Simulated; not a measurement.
## Scatterers in a linear Pb chain

Which defect blocks the current most, and in which spin?

Method: DFT PBE, plane waves, PAW; relaxation of a chain's period, in the first sound run; inputs show where later runs differ.

**1. Set-up**

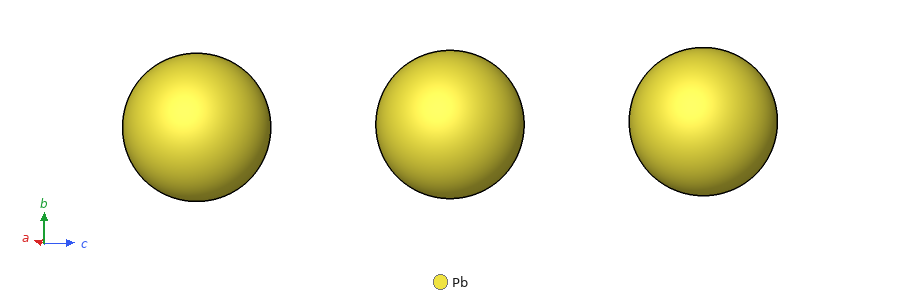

The starting structure, seen from the side, with the c axis across the page (lead yellow). 1×1×2 cells are drawn. Some periodic images of atoms are drawn too.

The cell holds 1 atom: 1 Pb. Its edges and angles: a = 7.500 Å, b = 7.500 Å, c = 2.716 Å, α = 90.0°, β = 90.0°, γ = 90.0°. Vacuum lies along a and b. The structure's axis is c.

**2. The relaxed wire**

Band widths follow the bond lengths, so the chain is relaxed first. The atoms and the third cell vector are free; the box across stays fixed as vacuum. Moments are seeded so that a magnetic state can form if it lies lower. A Fermi-Dirac smearing is set since the result may be a metal. The pressure printed is a third of the stress's trace over the whole box, vacuum included; only the stress along the axis is relaxed.

input.yaml

```yaml
crystal:
  lattice:
    - [7.5, 0.0, 0.0]
    - [0.0, 7.5, 0.0]
    - [0.0, 0.0, 2.7156]
  atoms:
    - { symbol: Pb, position: [0.5, 0.5, 0.0], spin: 0.5 }
magnetization:
  spin_polarized: true
kpoints:
  mp_grid: { grid: [1, 1, 30] }
scf:
  occupations: { method: fermi_dirac, width: 0.05 }
hamiltonian:
  xc: pbe
relax:
  cell: { fix: [a, b, alpha, beta, gamma] }
  max_steps: 60
```

Launch:

```sh
> dft run input.yaml --threads 4 --pin off --max-ram 8192MiB --backend cpu --events-out ev --progress --plain --runs-dir out
```

Numbers of over 12 decimals in the logs are rounded to 6 here.

The log of the run:

```text
Engine: dft, aarch64-unknown-linux-gnu
Pseudopotentials: kind: paw
Pseudopotential: Pb, paw, valence charge 14, recommended cutoff 420 eV (normal), Pb.paw
Functional definition: PBE
  parameter kappa = 0.804
  parameter beta = 0.066725
  exchange = pbe_x(kappa = kappa, mu = beta*pi^2/3)
  correlation = pbe_c(beta = beta)
Crystal: 1 atoms, lattice volume = 152.752 Å³
Basis set: ecut = 420 eV, 3033 PW (Γ), exchange–correlation on 108×108×40 points (8 copies of the dense FFT grid, shifted against one another)
Bands: 12, of which v1, the nominal top of the filled ones, is band 7 counted from 1 (6 counted from 0)
Symmetry: 16 space group operations
Space group: P4/mmm (ITA 123), of the structure as read, at distance tolerance 5.3e-5 Å
Magnetic group: BNS 123.339 (UNI 999), of the structure as read, at distance tolerance 5.3e-5 Å
k-points: 16 of 30
Non-local potential: Pb, projectors of the file, l = 0: 2, l = 1: 2, l = 2: 2, l = 3: 2
PAW form: soft (Blöchl's): semilocal exchange-correlation on the pseudo side does not see the compensation charge
PAW one-centre angular grid: Pb, 590 points (default); XC on 64 Gauss nodes
Initial density: superposition of atomic densities (neutral atoms: chi_scale 0, normalization atom)
Starting moments: Σ|m| = 0.5 μB on 1 of 1 site
Initial wavefunctions: pseudopotential atomic-orbital guess
Functional: x = pbe(κ = 0.804, μ = 0.219515), c = pbe(β = 0.066725)
iter 1 solved again at ethr=9.64e-4 eV; its pass at ethr=3.10e-3 eV (dr2=1.35e-1 eV) is discarded
SCF iter   1: F=—  HF=-11905.022314 eV  |F-HF|=—  |Δ(HF+E_count)|=         —  Δρ=9.67e-3 (↑9.67e-3 ↓8.80e-3)  dr2=1.36e-1  dr2_m=1.03e-1  M=0.059 μB ∫|m|=0.059 μB  β_m=0.30  ethr=9.64e-4  ⟨swp⟩=1.2  Hψ=3400  notcnv=0
preconditioner: auto → none  [insulator: Δε(μ)=0.178 eV  Ē_g=7.135 eV  σ=0.050 eV  W_gap=0.51  n_scr=12 (ndim 8)  ℏωp=5.0 eV  f_vac=0.596  D(μ)=0.93/eV (n_scr^D=4)  ε∞_Penn≈1.5]
SCF iter   2: F=—  HF=-11905.000939 eV  |F-HF|=—  |Δ(HF+E_count)|=   2.14e-2  Δρ=6.67e-3 (↑6.67e-3 ↓6.22e-3)  dr2=4.97e-2  dr2_m=5.17e-2  M=0.048 μB ∫|m|=0.048 μB  β_m=0.30  ethr=9.64e-4  ⟨swp⟩=2.2  Hψ=472  notcnv=0
SCF iter   3: F=—  HF=-11904.990061 eV  |F-HF|=—  |Δ(HF+E_count)|=   1.09e-2  Δρ=4.46e-3 (↑4.20e-3 ↓4.46e-3)  dr2=8.03e-4  dr2_m=2.60e-2  M=0.040 μB ∫|m|=0.040 μB  β_m=0.30  ethr=3.55e-4  ⟨swp⟩=3.2  Hψ=786  notcnv=0
SCF iter   4: F=—  HF=-11904.993681 eV  |F-HF|=—  |Δ(HF+E_count)|=   3.62e-3  Δρ=3.12e-3 (↑3.00e-3 ↓3.12e-3)  dr2=1.67e-4  dr2_m=1.30e-2  M=0.033 μB ∫|m|=0.033 μB  β_m=0.30  ethr=5.73e-6  ⟨swp⟩=1.6  Hψ=449  notcnv=0
SCF iter   5: F=—  HF=-11904.995570 eV  |F-HF|=—  |Δ(HF+E_count)|=   1.89e-3  Δρ=2.18e-3 (↑2.15e-3 ↓2.18e-3)  dr2=1.59e-6  dr2_m=6.56e-3  M=0.027 μB ∫|m|=0.027 μB  β_m=0.30  ethr=1.20e-6  ⟨swp⟩=2.3  Hψ=564  notcnv=0
SCF iter   6: F=—  HF=-11904.996504 eV  |F-HF|=—  |Δ(HF+E_count)|=   9.34e-4  Δρ=1.54e-3 (↑1.54e-3 ↓1.54e-3)  dr2=5.78e-8  dr2_m=3.31e-3  M=0.022 μB ∫|m|=0.023 μB  β_m=0.30  ethr=1.13e-8  ⟨swp⟩=2.6  Hψ=653  notcnv=0
SCF iter   7: F=—  HF=-11904.996996 eV  |F-HF|=—  |Δ(HF+E_count)|=   4.92e-4  Δρ=1.09e-3 (↑1.09e-3 ↓1.09e-3)  dr2=2.23e-8  dr2_m=1.67e-3  M=0.019 μB ∫|m|=0.019 μB  β_m=0.30  ethr=4.13e-10  ⟨swp⟩=3.7  Hψ=826  notcnv=0
Mixer restart at iter 7: flushing history
spin-set hold released at iteration 7 (site moments contracting): the magnetisation degrees of freedom join the quasi-Newton model from the next iteration; the mixer history was flushed
SCF iter   8: F=—  HF=-11904.997259 eV  |F-HF|=—  |Δ(HF+E_count)|=   2.63e-4  Δρ=7.78e-4 (↑7.78e-4 ↓7.78e-4)  dr2=1.18e-8  dr2_m=8.47e-4  M=0.015 μB ∫|m|=0.015 μB  β_m=0.65  ethr=1.59e-10  ⟨swp⟩=3.2  Hψ=736  notcnv=0
SCF iter   9: F=—  HF=-11904.997586 eV  |F-HF|=—  |Δ(HF+E_count)|=   3.27e-4  Δρ=4.04e-5 (↑4.04e-5 ↓4.04e-5)  dr2=2.10e-10  dr2_m=2.28e-6  M=0.005 μB ∫|m|=0.005 μB  β_m=0.82  ethr=8.46e-11  ⟨swp⟩=3.9  Hψ=920  notcnv=0
SCF iter  10: F=—  HF=-11904.997594 eV  |F-HF|=—  |Δ(HF+E_count)|=   7.80e-6  Δρ=2.15e-5 (↑2.15e-5 ↓2.15e-5)  dr2=5.56e-11  dr2_m=6.46e-7  M=0.003 μB ∫|m|=0.003 μB  β_m=0.91  ethr=1.50e-12  ⟨swp⟩=5.3  Hψ=1270  notcnv=0
SCF iter  11: F=—  HF=-11904.997598 eV  |F-HF|=—  |Δ(HF+E_count)|=   4.35e-6  Δρ=7.83e-7 (↑7.83e-7 ↓6.08e-7)  dr2=5.19e-10  dr2_m=5.77e-10  M=0.000 μB ∫|m|=0.000 μB  β_m=0.96  ethr=1.00e-12  ⟨swp⟩=5.3  Hψ=1286  notcnv=0
SCF iter  12: F=-11904.997598 eV  HF=-11904.997598 eV  |F-HF|=5.37e-10  |Δ(HF+E_count)|=   2.53e-9  Δρ=3.37e-7 (↑2.84e-7 ↓3.37e-7)  dr2=6.11e-10  dr2_m=1.11e-11  M=0.000 μB ∫|m|=0.000 μB  ethr=1.00e-12  ⟨swp⟩=3.4  Hψ=980  notcnv=0
WARN: the starting moments were not kept: the SCF closed with an absolute magnetisation of 8.0e-6 μB, where they sum to 0.5 μB in size (1 site). That is at most 0.1 of that sum. Measured as dr2_m measures the in/out step, that magnetisation stands 3.7e-12 eV from none, at or under the dr2_threshold of 1.0e-7 eV: it is no larger than a step whose dr2_m would equal this threshold. The system may hold no moment; this SC [...]
SCF 1 converged in 12 iterations: F = -11904.997598 eV  dr2 = 6.11e-10
  greatest PAW one-centre occupation: 0.979 electrons in one spin orbital (limit 2), on the Pb atom at site 0 (counted from 0), in its partial waves of l = 2
relax step   1: F+E_penalty+E_count = -11904.99759809 eV  Δ(F+E_penalty+E_count) = +0.000e0 eV  max|allowed force component| = 0.000e0 eV/Å  Δτ_max = 0.0000 Å  P = +1.337 GPa  Ω = 152.752 Å³  fix = [a, b, alpha, beta, gamma]  reactions: a +0.290, b +0.290 GPa  (12 SCF iters, dr2 threshold 1.00e-7 eV, accepted)
Crystal: 1 atoms, lattice volume = 160.199 Å³
Basis set: ecut = 420 eV, 3145 PW (Γ), exchange–correlation on 108×108×40 points (8 copies of the dense FFT grid, shifted against one another)
Initial density: handed on by an earlier stage of this run
Starting moments: Σ|m| = 0.5 μB on 1 of 1 site; this step starts from the density that it was given
Initial wavefunctions: those handed on with the density
iter 1 solved again at ethr=1.75e-5 eV; its pass at ethr=3.10e-3 eV (dr2=2.45e-3 eV) is discarded
SCF iter   1: F=—  HF=-11905.079591 eV  |F-HF|=—  |Δ(HF+E_count)|=         —  Δρ=6.10e-4 (↑6.10e-4 ↓5.77e-4)  dr2=2.60e-3  dr2_m=1.39e-4  M=-0.008 μB ∫|m|=0.008 μB  β_m=0.30  ethr=1.75e-5  ⟨swp⟩=1.8  Hψ=3478  notcnv=0
preconditioner: auto → none  [insulator: Δε(μ)=0.215 eV  Ē_g=17.741 eV  σ=0.050 eV  W_gap=0.67  n_scr=12 (ndim 8)  ℏωp=11.0 eV  f_vac=0.623  D(μ)=1.34/eV (n_scr^D=8)  ε∞_Penn≈1.4]
[...]
iter 5 did not close the SCF: its close was put off for a magnetic moment that had not settled (scf_convergence_deferred on its scf_iter line)
SCF iter   5: F=-11905.084600 eV  HF=-11905.084600 eV  |F-HF|=4.19e-8  |Δ(HF+E_count)|=   1.02e-7  Δρ=4.45e-6 (↑3.75e-6 ↓4.45e-6)  dr2=9.95e-8  dr2_m=8.05e-9  M=-0.000 μB ∫|m|=0.000 μB  β_m=0.80  ethr=7.14e-10  ⟨swp⟩=4.7  Hψ=1230  notcnv=0
iter 6 did not close the SCF: its close was put off for a magnetic moment that had not settled (scf_convergence_deferred on its scf_iter line)
SCF iter   6: F=-11905.084600 eV  HF=-11905.084600 eV  |F-HF|=3.82e-9  |Δ(HF+E_count)|=   9.14e-9  Δρ=1.82e-6 (↑1.22e-6 ↓1.82e-6)  dr2=7.07e-9  dr2_m=2.71e-9  M=-0.000 μB ∫|m|=0.000 μB  β_m=0.90  ethr=7.10e-10  ⟨swp⟩=2.1  Hψ=1286  notcnv=0
iter 7 did not close the SCF: its close was put off for a magnetic moment that had not settled (scf_convergence_deferred on its scf_iter line)
SCF iter   7: F=-11905.084600 eV  HF=-11905.084600 eV  |F-HF|=8.22e-10  |Δ(HF+E_count)|=   1.16e-8  Δρ=5.73e-7 (↑5.47e-7 ↓5.73e-7)  dr2=2.48e-10  dr2_m=4.17e-10  M=-0.000 μB ∫|m|=0.000 μB  β_m=0.95  ethr=5.05e-11  ⟨swp⟩=1.8  Hψ=1144  notcnv=0
SCF iter   8: F=-11905.084600 eV  HF=-11905.084600 eV  |F-HF|=1.64e-11  |Δ(HF+E_count)|=   2.06e-9  Δρ=8.15e-8 (↑6.93e-8 ↓8.15e-8)  dr2=1.96e-12  dr2_m=8.08e-12  M=-0.000 μB ∫|m|=0.000 μB  ethr=1.77e-12  ⟨swp⟩=1.0  Hψ=1172  notcnv=0
the starting moments were not kept: the SCF closed with an absolute magnetisation of 1.0e-5 μB, where they sum to 0.5 μB in size (1 site). That is at most 0.1 of that sum. Measured as dr2_m measures the in/out step, that magnetisation stands 1.1e-11 eV from none, at or under the dr2_threshold of 1.0e-7 eV: it is no larger than a step whose dr2_m would equal this threshold.
SCF 3 converged in 8 iterations: F = -11905.084600 eV  dr2 = 1.96e-12
relax step   3: F+E_penalty+E_count = -11905.08460008 eV  Δ(F+E_penalty+E_count) = -5.375e-3 eV  max|allowed force component| = 0.000e0 eV/Å  Δτ_max = 0.0000 Å  P = +0.311 GPa  Ω = 161.922 Å³  energy of the carried Pulay correction = -2.682e-4 eV  fix = [a, b, alpha, beta, gamma]  reactions: a +0.283, b +0.283 GPa  (8 SCF iters, dr2 threshold 1.00e-7 eV, accepted)
[...]
relax step   4: F+E_penalty+E_count = -11905.08720929 eV  Δ(F+E_penalty+E_count) = -2.609e-3 eV  max|allowed force component| = 0.000e0 eV/Å  Δτ_max = 0.0000 Å  P = +0.186 GPa  Ω = 164.197 Å³  energy of the carried Pulay correction = -3.313e-4 eV  fix = [a, b, alpha, beta, gamma]  reactions: a +0.277, b +0.277 GPa  (8 SCF iters, dr2 threshold 1.00e-7 eV, accepted)
Initial wavefunctions: pseudopotential atomic-orbital guess (no wavefunctions were taken with the density)
iter 1 solved again at ethr=4.55e-7 eV; its pass at ethr=3.10e-3 eV (dr2=6.36e-5 eV) is discarded
SCF iter   1: F=—  HF=-11905.087481 eV  |F-HF|=—  |Δ(HF+E_count)|=         —  Δρ=2.06e-5 (↑2.06e-5 ↓2.06e-5)  dr2=5.03e-7  dr2_m=1.72e-12  M=-0.000 μB ∫|m|=0.000 μB  β_m=0.30  ethr=4.55e-7  ⟨swp⟩=3.1  Hψ=3816  notcnv=0
preconditioner: auto → none  [insulator: Δε(μ)=0.245 eV  Ē_g=17.510 eV  σ=0.050 eV  W_gap=0.78  n_scr=12 (ndim 8)  ℏωp=10.8 eV  f_vac=0.620  D(μ)=1.39/eV (n_scr^D=8)  ε∞_Penn≈1.4]
SCF iter   2: F=—  HF=-11905.087483 eV  |F-HF|=—  |Δ(HF+E_count)|=   1.65e-6  Δρ=1.38e-5 (↑1.38e-5 ↓1.38e-5)  dr2=1.95e-7  dr2_m=1.23e-12  M=-0.000 μB ∫|m|=0.000 μB  β_m=0.53  ethr=3.59e-9  ⟨swp⟩=2.6  Hψ=627  notcnv=0
SCF iter   3: F=—  HF=-11905.087487 eV  |F-HF|=—  |Δ(HF+E_count)|=   4.41e-6  Δρ=2.45e-6 (↑2.44e-6 ↓2.45e-6)  dr2=5.78e-9  dr2_m=3.11e-13  M=-0.000 μB ∫|m|=0.000 μB  β_m=0.56  ethr=1.40e-9  ⟨swp⟩=3.0  Hψ=622  notcnv=0
SCF iter   4: F=—  HF=-11905.087488 eV  |F-HF|=—  |Δ(HF+E_count)|=   8.82e-7  Δρ=2.99e-7 (↑2.94e-7 ↓2.99e-7)  dr2=1.70e-10  dr2_m=1.12e-13  M=-0.000 μB ∫|m|=0.000 μB  β_m=0.63  ethr=4.13e-11  ⟨swp⟩=3.0  Hψ=674  notcnv=0
SCF iter   5: F=—  HF=-11905.087495 eV  |F-HF|=—  |Δ(HF+E_count)|=   7.25e-6  Δρ=6.24e-8 (↑6.10e-8 ↓6.24e-8)  dr2=1.75e-11  dr2_m=4.25e-14  M=-0.000 μB ∫|m|=0.000 μB  β_m=0.66  ethr=1.21e-12  ⟨swp⟩=3.8  Hψ=733  notcnv=0
SCF iter   6: F=-11905.087495 eV  HF=-11905.087495 eV  |F-HF|=5.28e-11  |Δ(HF+E_count)|=  5.18e-10  Δρ=1.71e-8 (↑1.66e-8 ↓1.71e-8)  dr2=1.53e-12  dr2_m=1.76e-14  M=-0.000 μB ∫|m|=0.000 μB  ethr=1.00e-12  ⟨swp⟩=5.3  Hψ=1293  notcnv=0
the starting moments were not kept: the SCF closed with an absolute magnetisation of 5.5e-7 μB, where they sum to 0.5 μB in size (1 site). That is at most 0.1 of that sum. Measured as dr2_m measures the in/out step, that magnetisation stands 1.8e-14 eV from none, at or under the dr2_threshold of 1.0e-11 eV: it is no larger than a step whose dr2_m would equal this threshold.
SCF 5 converged in 6 iterations: F = -11905.087495 eV  dr2 = 1.53e-12
relax step   5: F+E_penalty+E_count = -11905.08749513 eV  Δ(F+E_penalty+E_count) = -2.858e-4 eV  max|allowed force component| = 0.000e0 eV/Å  Δτ_max = 0.0000 Å  P = +0.186 GPa  Ω = 164.197 Å³  fix = [a, b, alpha, beta, gamma]  reactions: a +0.277, b +0.277 GPa  stress off target by 2.91e-3 GPa on what of the cell is left free  SCF on the basis re-selected at this cell (its energy is not comparable with the rows above)  (6 SCF iters)
basis re-selected at this cell: Δ(F+E_penalty+E_count) = -2.858e-4 eV, ΔP = +0.000 GPa vs the last step (what re-selecting the basis moved, of the pressure what is left beyond the Pulay correction that the steps carried, after the strain that the cell walked since its last selection, with what the two solves' SCF thresholds leave and, on support functions, any second-order correction that the steps lacked; it is no measure of the basis error at this ecutwfc). This SCF's stress stands 2.91e-3 GPa from its target on what of the cell is left free (relax.cell.stress_tol is 5.00e-2 GPa) and its largest allowed force component is 0.00e0 eV/Å (relax.f_tol is 1.00e-2 eV/Å): [rest of the remark cut]
SCF converged after 6 iterations
Magnetization: -0.0000 μB (7.0000 up, 7.0000 down)
Absolute magnetization: 0.0000 μB (∫|ρ↑−ρ↓|, with the PAW one-centre terms)
Spin contamination: 0.0000 ħ² per cell (⟨S²⟩ above its minimum at these occupations)
Per-site moments (μB) at R_I (Å): [(-1.6327059016892974e-7, 1.204115)]
Free energy (F): -11905.087495 eV
Harris-Foulkes:  -11905.087495 eV  (|F-HF|=5.28e-11)
Internal energy: -11905.075672 eV  (E = F + TS)
E sigma→0 (E₀):  -11905.081584 eV
Entropy (-TS):   -0.011823 eV (-11.823 meV/atom)
Fermi energy:    -1.293028 eV
--- Per-component energies (eV) ---
  E_band       = -203.963844
  E_kinetic    = 288.437205
  E_local      = -2525.919939  (includes V_loc(G=0)·N_el)
  E_nonlocal   = 349.482322
  E_hartree    = 1074.962952
  E_xc         = -219.146754
  E_vxc        = -130.238161  (∫ρ·V_xc dr)
  E_paw        = -10406.067035  (= ΣΔE_a)
  E_vpaw       = -335.651219  (= ΣTr[D̂ρ^β])
  E_aug_tail   = 0.000048  (compensation charges beyond the density's cutoff)
  E_ewald      = -466.824473
  E_smearing   = -0.011823  (= −TS)
  E_closure    = 0.000000  (closes the sum)
  Σ components = -11905.087495   (vs F -11905.087495, Δ=0.00e0)
--- Forces (eV/Å), atoms counted from 1 ---
  atom   1  Pb     0.00000000     0.00000000     0.00000000
  max |Σ_I F_I| component: 1.26e-29 eV/Å
--- Stress (GPa, compression-positive) ---
        0.277297       0.000000       0.000000
        0.000000       0.277297       0.000000
        0.000000       0.000000       0.002906
  P = ⅓ Tr σ = 0.1858 GPa (1.858 kbar)
--- Relaxed structure (4 steps of the walk, 4 accepted, 1 SCFs on fresh bases) ---
  F+E_penalty+E_count = -11905.08749513 eV   max|allowed force component| = 0.000e0 eV/Å   (the final SCF, on the basis selected at the relaxed cell)
  cell:  # Å, volume = 164.1975 Å³
    - [7.5, 0, 0]
    - [0, 7.5, 0]
    - [0, 0, 2.919066]
  atoms:
    - { symbol: Pb, position: [0.5, 0.5, 0] }
```

Run time: 7.5 s. Hardware: 4 threads of Arm Neoverse V1, shared host; peak memory 0.42 GiB; 27 s of CPU time.

Step by step:

```tsv
step	energy less that of the first step (eV)	largest force component (eV/Å)	pressure (GPa)	volume (Å³)
1	0.0000	0.0000	1.34	152.75
2	-0.0816	0.0000	0.41	160.20
3	-0.0870	0.0000	0.31	161.92
4	-0.0896	0.0000	0.19	164.20
5*	-0.0899	0.0000	0.19	164.20
```

Relaxation steps marked * repeat the geometry before them on a plane-wave basis chosen anew for their cell, so energy and pressure can jump there.

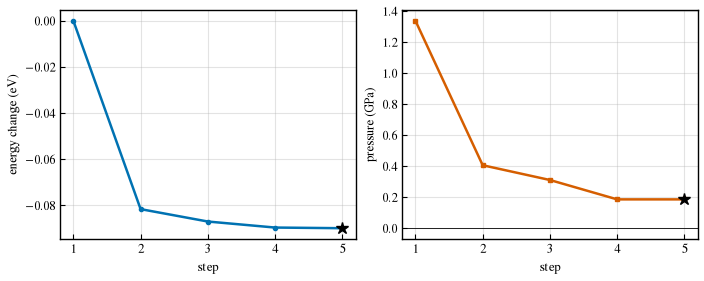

Energy and pressure along the relaxation. Stars mark steps on a basis chosen anew.

```tsv
cell as run	before	after	change
c (Å)	2.716	2.919	+7.5 %
```

The relaxed structure:

```
Pb
1.0
     7.50000    0.00000    0.00000
     0.00000    7.50000    0.00000
     0.00000    0.00000    2.91907
Pb
1
Direct
  0.50000 0.50000 0.00000
```

This step gave:

```
energy at zero smearing    : -11905.0816 eV
cell length along the wire : 2.919 Å
```

The cell's length comes to 2.919 Å with no moment.

[end of part 1 of 3]

[Logs are printed without paths, hosts, clocks, repeated set-up lines and the standing remarks that a program may print on its own settings, such as how far it seeks lower states.]

[Hosts, paths, dates, database ids (printed as entryN), source tags and the programs' standing remarks are cut or masked in the printed files.]
